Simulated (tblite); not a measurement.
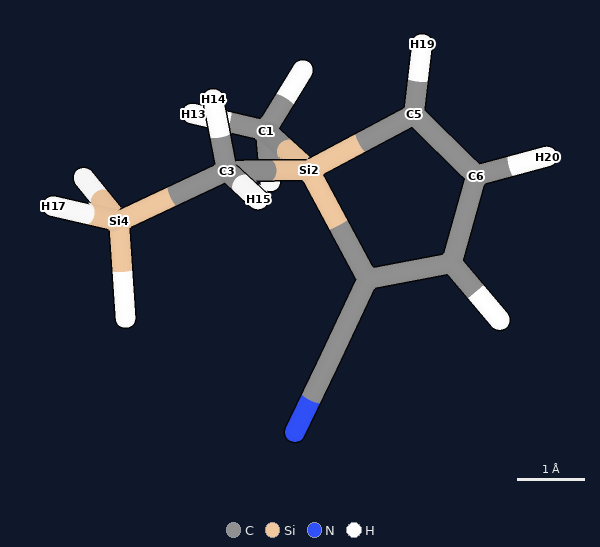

The input geometry (stick view, seen on its broad side; atoms are numbered from 1 in the order of the input). Bond lengths as drawn: C–C 1.31 to 1.44 Å, C–H 1.09 to 1.13 Å, C–N 1.18 Å, C–Si 1.84 to 1.86 Å and H–Si 1.47 to 1.49 Å.

# Run report: C₇H₁₁NSi₂, geometry relaxation (part 1 of 4)

The run: geometry relaxation of C₇H₁₁NSi₂. Method and program: GFN2-xTB geometry optimisation, gas phase (tblite 0.8.0).

It belongs to a series of runs on one base structure; here: constitutional isomer.

**Input file**
```
{"job": {"kind": "relax", "xc": "GFN2-xTB", "basis": "xTB"}, "charge": 0, "multiplicity": 1}
C     -1.190900    -0.550900    -1.598300
Si    -0.050500     0.278800    -0.416800
C     -0.867000     0.981200     1.092900
Si    -2.036300    -0.182400     1.914700
C      1.046600     1.494000    -1.253500
C      2.269200     1.034700    -1.150300
C      2.465200    -0.172300    -0.467200
C      1.412200    -0.777500     0.030700
C      1.380300    -2.025200     0.756900
N      1.341600    -3.046600     1.345000
H     -1.153500     0.004100    -2.542400
H     -0.945600    -1.609600    -1.747100
H     -2.249800    -0.539500    -1.209600
H     -1.472100     1.861900     0.751700
H     -0.093000     1.404100     1.772200
H     -3.017800    -0.666900     0.932300
H     -2.795100     0.525500     2.972700
H     -1.373700    -1.391600     2.468000
H      0.733900     2.408500    -1.747400
H      3.119900     1.623300    -1.591600
H      3.467600    -0.636800    -0.313400
```

The first line tells a small driver script what to run in tblite; the rest is the geometry in Å.

Machine: 1 CPU thread, shared host.

Launched with:
```bash
OMP_NUM_THREADS=1 python <driver script> task.json out
```

**Output**
```
step      E/eV     max force
  0    -730.38802    3.585
  1    -730.62473    7.158
  2    -730.64163    5.854
  3    -730.84151    1.363
  4    -730.87999    0.659
  5    -730.90007    0.490
  6    -730.95521    0.511
  7    -730.97391    0.403
  8    -730.98669    0.285
  9    -730.99512    0.257
 10    -731.00199    0.189
 11    -731.00695    0.189
 12    -731.01113    0.146
 13    -731.01394    0.121
 14    -731.01618    0.109
 15    -731.01836    0.117
 16    -731.02080    0.123
 17    -731.02330    0.106
 18    -731.02546    0.101
 19    -731.02701    0.091
 20    -731.02797    0.060
 21    -731.02857    0.062
 22    -731.02903    0.053
 23    -731.02948    0.060
 24    -731.02993    0.048
 25    -731.03035    0.052
 26    -731.03073    0.053
 27    -731.03113    0.053
 28    -731.03154    0.053
 29    -731.03187    0.036
 30    -731.03212    0.035
 31    -731.03236    0.038
 32    -731.03267    0.048
 33    -731.03302    0.046
 34    -731.03331    0.041
 35    -731.03351    0.037
 36    -731.03370    0.041
 37    -731.03392    0.043
 38    -731.03416    0.037
 39    -731.03440    0.035
 40    -731.03464    0.046
 41    -731.03493    0.056
 42    -731.03533    0.060
 43    -731.03582    0.059
 44    -731.03629    0.065
 45    -731.03671    0.073
 46    -731.03712    0.071
 47    -731.03753    0.056
 48    -731.03789    0.044
 49    -731.03816    0.055
 50    -731.03841    0.068
 51    -731.03868    0.069
 52    -731.03896    0.053
 53    -731.03921    0.033
 54    -731.03940    0.034
 55    -731.03961    0.046
 56    -731.03988    0.055
 57    -731.04021    0.050
 58    -731.04054    0.047
 59    -731.04083    0.051
 60    -731.04112    0.063
 61    -731.04142    0.062
 62    -731.04168    0.038
 63    -731.04184    0.025
 64    -731.04194    0.025
 65    -731.04205    0.036
 66    -731.04218    0.036
 67    -731.04228    0.023
 68    -731.04234    0.020
 69    -731.04238    0.017
 70    -731.04242    0.021
 71    -731.04247    0.021
 72    -731.04253    0.024
 73    -731.04259    0.027
 74    -731.04265    0.028
 75    -731.04273    0.027
 76    -731.04286    0.031
 77    -731.04302    0.030
 78    -731.04316    0.024
 79    -731.04327    0.030
 80    -731.04341    0.037
 81    -731.04365    0.053
 82    -731.04403    0.062
 83    -731.04442    0.049
 84    -731.04468    0.032
 85    -731.04483    0.030
 86    -731.04497    0.036
 87    -731.04518    0.052
 88    -731.04552    0.053
 89    -731.04602    0.044
 90    -731.04656    0.059
 91    -731.04683    0.064
 92    -731.04744    0.058
 93    -731.04790    0.043
 94    -731.04829    0.049
 95    -731.04852    0.053
 96    -731.04885    0.043
 97    -731.04915    0.038
 98    -731.04958    0.046
 99    -731.04992    0.050
100    -731.05046    0.075
101    -731.05094    0.077
102    -731.05158    0.062
103    -731.05213    0.098
104    -731.05305    0.166
105    -731.05424    0.158
106    -731.05606    0.282
107    -731.05668    0.419
108    -731.05894    0.141
109    -731.06062    0.105
110    -731.06154    0.541
111    -731.06292    0.156
112    -731.06363    0.130
113    -731.06404    0.041
114    -731.06449    0.058
115    -731.06490    0.058
116    -731.06548    0.065
117    -731.06587    0.039
118    -731.06632    0.050
119    -731.06675    0.059
120    -731.06711    0.054
121    -731.06735    0.027
122    -731.06751    0.035
123    -731.06763    0.037
124    -731.06780    0.038
125    -731.06798    0.034
126    -731.06817    0.030
127    -731.06832    0.023
128    -731.06844    0.024
129    -731.06854    0.027
130    -731.06865    0.023
131    -731.06879    0.028
132    -731.06897    0.031
133    -731.06919    0.044
134    -731.06944    0.032
135    -731.06967    0.040
136    -731.06991    0.037
137    -731.07009    0.030
138    -731.07027    0.033
139    -731.07041    0.026
140    -731.07055    0.034
141    -731.07066    0.036
142    -731.07076    0.023
143    -731.07083    0.020
144    -731.07089    0.018
145    -731.07094    0.020
146    -731.07097    0.015
147    -731.07099    0.011
148    -731.07100    0.010
```

**Trajectory as extended XYZ (Å, eV, eV/Å), 39 of the 149 frames kept, from step=0 to step=148**
```
21
Properties=species:S:1:pos:R:3:forces:R:3 step=0 energy=-730.38802
C    -1.1909   -0.5509   -1.5983   -1.8130  -0.6850  -0.5890
Si   -0.0505    0.2788   -0.4168   -0.6740  -0.1230   0.6520
C    -0.8670    0.9812    1.0929    0.2120   2.0940   0.2330
Si   -2.0363   -0.1824    1.9147   -0.8570  -1.2020   1.0770
C     1.0466    1.4940   -1.2535   -1.4780   1.1540  -0.5050
C     2.2692    1.0347   -1.1503    2.5720   2.0150  -1.4210
C     2.4652   -0.1723   -0.4672    3.1450  -1.3880   0.4620
C     1.4122   -0.7775    0.0307   -1.4670  -2.7610   1.7540
C     1.3803   -2.0252    0.7569    0.2080  -1.3330   0.7380
N     1.3416   -3.0466    1.3450    0.0410   3.0730  -1.7590
H    -1.1535    0.0041   -2.5424   -0.2500  -0.5200   0.1070
H    -0.9456   -1.6096   -1.7471   -0.0510   0.4340  -0.1990
H    -2.2498   -0.5395   -1.2096    1.1130   0.0920  -0.5570
H    -1.4721    1.8619    0.7517    0.4800  -0.5510   0.2960
H    -0.0930    1.4041    1.7722   -0.5790  -0.3290  -0.2700
H    -3.0178   -0.6669    0.9323    0.0080   0.0940   0.0330
H    -2.7951    0.5255    2.9727    0.1960  -0.1060  -0.1740
H    -1.3737   -1.3916    2.4680   -0.1010   0.4380  -0.1350
H     0.7339    2.4085   -1.7474    0.3960  -0.1990   0.0780
H     3.1199    1.6233   -1.5916   -0.5490  -0.8600   0.5280
H     3.4676   -0.6368   -0.3134   -0.5530   0.6610  -0.3480
21
Properties=species:S:1:pos:R:3:forces:R:3 step=4 energy=-730.87999
C    -1.2264   -0.5652   -1.6136   -0.1150  -0.0700  -0.0710
Si   -0.0696    0.2688   -0.4007   -0.1200  -0.0570   0.1220
C    -0.8761    1.0191    1.1080   -0.2220   0.0590   0.1920
Si   -2.0562   -0.2077    1.9413   -0.1480  -0.0760   0.1490
C     1.0383    1.5035   -1.2600    0.2390  -0.1760   0.0440
C     2.3002    1.0578   -1.1642   -0.0560   0.1200  -0.0150
C     2.4973   -0.1945   -0.4561    0.1720  -0.1350   0.0900
C     1.4065   -0.8128    0.0501    0.1410   0.0090  -0.0450
C     1.3903   -2.0200    0.7528    0.1760   0.5400  -0.3340
N     1.3400   -3.0138    1.3268   -0.0560  -0.1910   0.1250
H    -1.1673   -0.0165   -2.5454   -0.2430  -0.2570  -0.2020
H    -0.9486   -1.6013   -1.7586   -0.0650  -0.0340  -0.2170
H    -2.2347   -0.5371   -1.2261   -0.1370  -0.0020  -0.1860
H    -1.4651    1.8615    0.7595   -0.0310   0.2030   0.1120
H    -0.1056    1.4001    1.7738   -0.1400   0.0150   0.1450
H    -3.0194   -0.6638    0.9333   -0.0500   0.0330   0.0270
H    -2.7909    0.5228    2.9715   -0.0220  -0.0080   0.1080
H    -1.3731   -1.3812    2.4667    0.0870   0.0320   0.0540
H     0.7450    2.4137   -1.7513    0.1960   0.0380  -0.0430
H     3.1283    1.6088   -1.5856    0.2060  -0.2000   0.0770
H     3.4783   -0.6253   -0.3226    0.1890   0.1570  -0.1310
21
Properties=species:S:1:pos:R:3:forces:R:3 step=8 energy=-730.98669
C    -1.2501   -0.5786   -1.6330   -0.0180   0.0140  -0.0580
Si   -0.0936    0.2640   -0.3824    0.1040   0.1370  -0.2270
C    -0.9220    1.0318    1.1406    0.1290  -0.0340  -0.2200
Si   -2.0882   -0.2207    1.9733    0.0520   0.1240  -0.0330
C     1.0587    1.4857   -1.2550    0.0720   0.0610   0.0230
C     2.3235    1.0548   -1.1561    0.0590   0.0150  -0.0510
C     2.5342   -0.1927   -0.4549    0.0890   0.0660  -0.0660
C     1.4330   -0.7955    0.0339   -0.0200  -0.0600   0.0790
C     1.4242   -1.9943    0.7325   -0.0750  -0.0640   0.0360
N     1.3312   -2.9842    1.3137    0.0340   0.0210  -0.0070
H    -1.2249   -0.0757   -2.5938    0.0060   0.0460  -0.0210
H    -0.9679   -1.6121   -1.8075   -0.0920  -0.0190   0.0780
H    -2.2712   -0.5425   -1.2712    0.0000  -0.1150  -0.0450
H    -1.4742    1.9060    0.7928   -0.0550  -0.0720   0.1380
H    -0.1454    1.4012    1.8121   -0.1560  -0.0780   0.0720
H    -3.0347   -0.6572    0.9420   -0.0770  -0.0210   0.0810
H    -2.8018    0.5212    3.0063   -0.0910  -0.0450   0.1610
H    -1.3516   -1.3731    2.4814   -0.0070   0.0620   0.0330
H     0.7974    2.4071   -1.7539    0.0710  -0.1000   0.0340
H     3.1806    1.5655   -1.5696    0.0100   0.0550  -0.0160
H     3.5340   -0.5937   -0.3515   -0.0370   0.0060   0.0090
21
Properties=species:S:1:pos:R:3:forces:R:3 step=12 energy=-731.01113
C    -1.2575   -0.5795   -1.6467    0.0110  -0.0030  -0.0100
Si   -0.0855    0.2747   -0.4109   -0.0220  -0.0450   0.0560
C    -0.9187    1.0267    1.1198   -0.0970  -0.0350   0.0810
Si   -2.0908   -0.2052    1.9774   -0.0660  -0.0250   0.0190
C     1.0804    1.4905   -1.2535    0.0730   0.0030  -0.0710
C     2.3428    1.0551   -1.1611   -0.0010  -0.0090   0.0200
C     2.5455   -0.1916   -0.4580   -0.0340  -0.0090   0.0080
C     1.4405   -0.7910    0.0341   -0.0290   0.0470  -0.0720
C     1.4209   -1.9915    0.7308   -0.0060   0.0270   0.0070
N     1.3345   -2.9809    1.3132    0.0050  -0.0150   0.0050
H    -1.2372   -0.0817   -2.6104    0.0070   0.0020  -0.0250
H    -0.9862   -1.6178   -1.8055    0.0260  -0.0170   0.0110
H    -2.2796   -0.5612   -1.2878   -0.0080   0.0250   0.0260
H    -1.4871    1.9056    0.8195   -0.0230  -0.0180  -0.0610
H    -0.1763    1.3862    1.8313    0.0530  -0.0690  -0.0410
H    -3.0512   -0.6580    0.9625   -0.0440   0.0090   0.0960
H    -2.8152    0.5091    3.0370    0.0460  -0.0680  -0.0170
H    -1.3498   -1.3556    2.4900   -0.0170   0.0810   0.0170
H     0.8197    2.4020   -1.7555    0.0260   0.1280  -0.0660
H     3.1976    1.5686   -1.5711    0.0640   0.0580  -0.0300
H     3.5444   -0.5876   -0.3555    0.0350  -0.0660   0.0460
21
Properties=species:S:1:pos:R:3:forces:R:3 step=16 energy=-731.02080
C    -1.2601   -0.5808   -1.6542    0.0150   0.0110   0.0350
Si   -0.0859    0.2798   -0.4173    0.0130   0.0750  -0.0610
C    -0.9336    1.0181    1.1209    0.0430  -0.0020  -0.0770
Si   -2.1050   -0.2038    1.9841    0.0060  -0.0300   0.0100
C     1.0963    1.4965   -1.2675   -0.0590   0.0090   0.0160
C     2.3582    1.0583   -1.1641    0.0010   0.0180  -0.0280
C     2.5516   -0.1923   -0.4594    0.0300   0.0200  -0.0170
C     1.4396   -0.7866    0.0241    0.0080  -0.0200   0.0220
C     1.4177   -1.9847    0.7301    0.0060   0.0200  -0.0430
N     1.3377   -2.9760    1.3111    0.0000   0.0620  -0.0200
H    -1.2420   -0.0869   -2.6220    0.0090  -0.0400   0.0370
H    -0.9891   -1.6222   -1.8032    0.0280   0.0410  -0.0060
H    -2.2828   -0.5637   -1.2918    0.0380   0.0420   0.0020
H    -1.4976    1.9003    0.8199    0.0160  -0.0160  -0.0230
H    -0.1817    1.3632    1.8308    0.0010  -0.0170  -0.0450
H    -3.0750   -0.6588    0.9908   -0.1160  -0.0370  -0.0140
H    -2.8151    0.4916    3.0544   -0.0310   0.0420   0.0780
H    -1.3494   -1.3337    2.5006    0.0470  -0.0640   0.0480
H     0.8415    2.4186   -1.7667    0.0650  -0.0640   0.0190
H     3.2158    1.5772   -1.5740   -0.0360  -0.0510   0.0480
H     3.5501   -0.5974   -0.3471   -0.0830   0.0020   0.0200
21
Properties=species:S:1:pos:R:3:forces:R:3 step=19 energy=-731.02701
C    -1.2573   -0.5792   -1.6536    0.0040   0.0090  -0.0130
Si   -0.0836    0.2931   -0.4282   -0.0030  -0.0830  -0.0360
C    -0.9404    1.0089    1.1124   -0.0030  -0.0330  -0.0310
Si   -2.1157   -0.2080    1.9891    0.0060  -0.0210   0.0220
C     1.1028    1.5010   -1.2768    0.0420   0.0140   0.0350
C     2.3641    1.0616   -1.1682    0.0150  -0.0450   0.0200
C     2.5537   -0.1886   -0.4630   -0.0270  -0.0440   0.0290
C     1.4387   -0.7808    0.0156   -0.0550   0.0160   0.0240
C     1.4155   -1.9772    0.7240    0.0090   0.0310  -0.0470
N     1.3399   -2.9665    1.3085   -0.0080   0.0430  -0.0120
H    -1.2418   -0.0943   -2.6247    0.0080  -0.0050  -0.0030
H    -0.9844   -1.6202   -1.8009    0.0160   0.0310   0.0260
H    -2.2796   -0.5572   -1.2911    0.0310   0.0180   0.0110
H    -1.5024    1.8925    0.8130    0.0200   0.0090   0.0130
H    -0.1817    1.3430    1.8201   -0.0320   0.0310  -0.0180
H    -3.1095   -0.6647    1.0124   -0.0200  -0.0110   0.0420
H    -2.8169    0.4840    3.0756    0.0260   0.0190  -0.0160
H    -1.3432   -1.3267    2.5152   -0.0050  -0.0310  -0.0030
H     0.8655    2.4253   -1.7741   -0.0120   0.0160  -0.0280
H     3.2243    1.5786   -1.5702   -0.0040  -0.0170   0.0120
H     3.5431   -0.6077   -0.3357   -0.0080   0.0530  -0.0270
21
Properties=species:S:1:pos:R:3:forces:R:3 step=23 energy=-731.02948
C    -1.2559   -0.5775   -1.6564    0.0020   0.0030  -0.0140
Si   -0.0836    0.2920   -0.4350   -0.0060   0.0600   0.0040
C    -0.9443    1.0013    1.1061   -0.0050   0.0110   0.0040
Si   -2.1177   -0.2126    1.9931    0.0200  -0.0020  -0.0030
C     1.1083    1.5046   -1.2754   -0.0270   0.0060  -0.0030
C     2.3671    1.0587   -1.1668   -0.0040   0.0350  -0.0010
C     2.5510   -0.1903   -0.4615    0.0200   0.0260  -0.0070
C     1.4329   -0.7765    0.0143    0.0250  -0.0210  -0.0080
C     1.4141   -1.9726    0.7177   -0.0300  -0.0190   0.0270
N     1.3393   -2.9588    1.3067   -0.0050  -0.0250   0.0100
H    -1.2406   -0.0970   -2.6287   -0.0010   0.0030  -0.0260
H    -0.9801   -1.6174   -1.7967   -0.0020  -0.0130   0.0030
H    -2.2753   -0.5519   -1.2886    0.0000   0.0040  -0.0030
H    -1.5012    1.8901    0.8117   -0.0190  -0.0150  -0.0120
H    -0.1868    1.3402    1.8129   -0.0060  -0.0010  -0.0020
H    -3.1239   -0.6687    1.0281   -0.0030  -0.0140   0.0350
H    -2.8122    0.4852    3.0800    0.0300   0.0220  -0.0080
H    -1.3424   -1.3300    2.5194   -0.0130  -0.0230  -0.0110
H     0.8730    2.4273   -1.7794    0.0020  -0.0190   0.0090
H     3.2281    1.5752   -1.5667    0.0160  -0.0170   0.0050
H     3.5414   -0.6046   -0.3353    0.0050   0.0000   0.0000
21
Properties=species:S:1:pos:R:3:forces:R:3 step=27 energy=-731.03113
C    -1.2536   -0.5746   -1.6623    0.0080   0.0060   0.0130
Si   -0.0838    0.2996   -0.4401    0.0210  -0.0490   0.0010
C    -0.9492    0.9973    1.1018    0.0110   0.0140  -0.0050
Si   -2.1149   -0.2172    1.9964   -0.0020   0.0000   0.0040
C     1.1106    1.5092   -1.2752    0.0280   0.0020  -0.0140
C     2.3689    1.0624   -1.1643    0.0070  -0.0190   0.0050
C     2.5511   -0.1877   -0.4602   -0.0140  -0.0160   0.0150
C     1.4317   -0.7764    0.0110   -0.0110   0.0060   0.0090
C     1.4065   -1.9718    0.7179    0.0190   0.0060  -0.0070
N     1.3366   -2.9582    1.3076   -0.0220   0.0060  -0.0030
H    -1.2399   -0.0995   -2.6383   -0.0020  -0.0230   0.0130
H    -0.9774   -1.6166   -1.7919   -0.0120   0.0180  -0.0150
H    -2.2711   -0.5464   -1.2885   -0.0020   0.0010  -0.0320
H    -1.5070    1.8848    0.8076   -0.0440  -0.0020  -0.0060
H    -0.1925    1.3383    1.8073    0.0120   0.0100   0.0190
H    -3.1368   -0.6761    1.0516   -0.0060  -0.0160  -0.0050
H    -2.7987    0.4923    3.0815    0.0270   0.0230   0.0180
H    -1.3452   -1.3391    2.5198    0.0040  -0.0180  -0.0070
H     0.8781    2.4283   -1.7838   -0.0140   0.0330  -0.0080
H     3.2357    1.5696   -1.5632   -0.0070   0.0220  -0.0050
H     3.5421   -0.6012   -0.3353   -0.0010  -0.0050   0.0090
```

Time and hardware: the GFN2-xTB geometry optimisation behind this (21 atoms in its input) took 1.7 s of wall time on one thread of Arm Neoverse V1, with a peak memory of 0.18 GiB. The machine was shared, so the time is rough.
